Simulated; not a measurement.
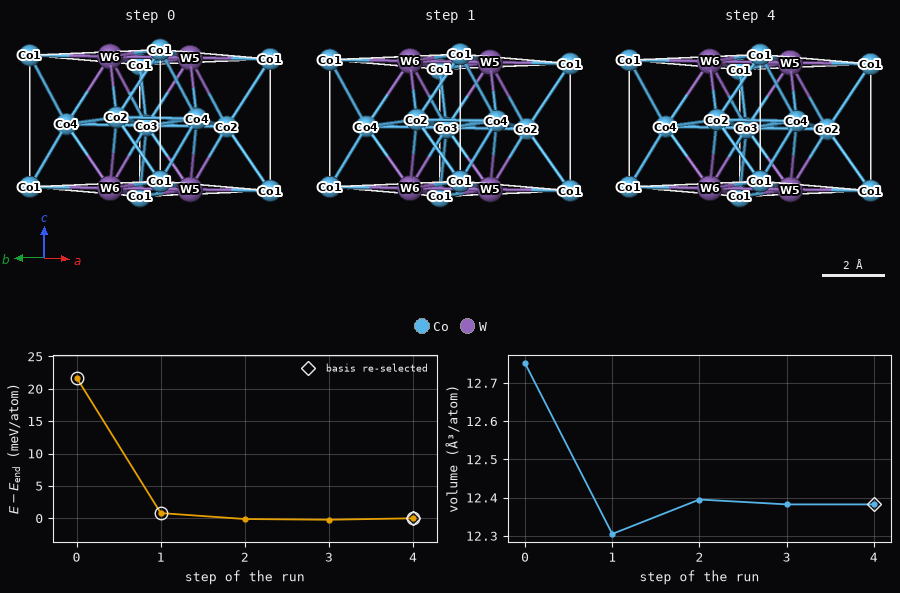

Frames of a relaxation of crystalline Co2W (a generated structure, set up in P-62m) (coarse preliminary run), marked on the history of the run. Style: ball-and-stick. Shown: the cell of the calculation, from a free direction.

Theory: DFT PBE, scalar-relativistic, plane waves, PAW. Set-up: plane-wave cutoff 420 eV; k-point mesh 6 × 6 × 4; occupations gaussian; smearing width 0.1 eV; collinear spin; cell and atoms relaxed; force threshold 0.04 eV/Å; at most 70 steps.

> What happens along the run?

The largest moves relative to the cell, 0.013 Å, are those of Co2, Co3 and Co4. Co3 goes along [1 1 0]. W stays in place. The drawn cell changes as follows: a = b 4.540 → 4.559 Å (+0.4 %), c 4.285 → 4.128 Å (−3.7 %); the volume changes by −2.9 %. Among the contacts that change: Co1–Co2 2.623 → 2.555 Å, Co2–W5 2.623 → 2.567 Å, Co2–Co3 2.621 → 2.643 Å, Co2–Co3 (another image) 2.621 → 2.609 Å. The space group stays P-62m (No. 189). The energy falls by 21.7 meV per atom in 3 accepted moves (4 points after the start). Largest force component: 0.055 eV/Å at the start, 0.031 eV/Å at the end. Pressure: −7.02 GPa at the start and −0.10 GPa at the end. The SCF was repeated once at an unchanged geometry on a basis and grid sized afresh for the cell, which shifted the energy by 0.2 meV per atom at most. The program noted that the starting moments weren't kept. The run may lie on a higher electronic state than the lowest, so the end point isn't shown to be the ground-state structure. Energy changes below include the shifts from bases selected anew. From step 0 to 1: volume −3.5 %, energy −20.9 meV per atom. From step 1 to 4: volume +0.6 %, energy −0.8 meV per atom.

```csv
step,"E − E(0), meV/atom","largest force component, eV/Å","pressure, GPa","volume, Å³/atom",note
0,0.00,0.0552,-7.02,12.751,
1,-20.93,0.1211,1.71,12.305,
2,-21.84,0.0539,-0.31,12.395,
3,-21.95,0.0308,-0.10,12.382,
4,-21.73,0.0308,-0.10,12.382,"same geometry, new basis"
```

Timing: the PBE cell relaxation behind this (6 atoms in its input) needed 68 s (wall time) on 4 threads of Arm Neoverse V1, with a peak memory of 0.52 GiB. Launch command: `dft run input.yaml --threads 4 --pin off --max-ram 8192MiB --backend cpu --events-out ev --progress --plain --runs-dir out`. The host was shared with other jobs. The program was a development build.
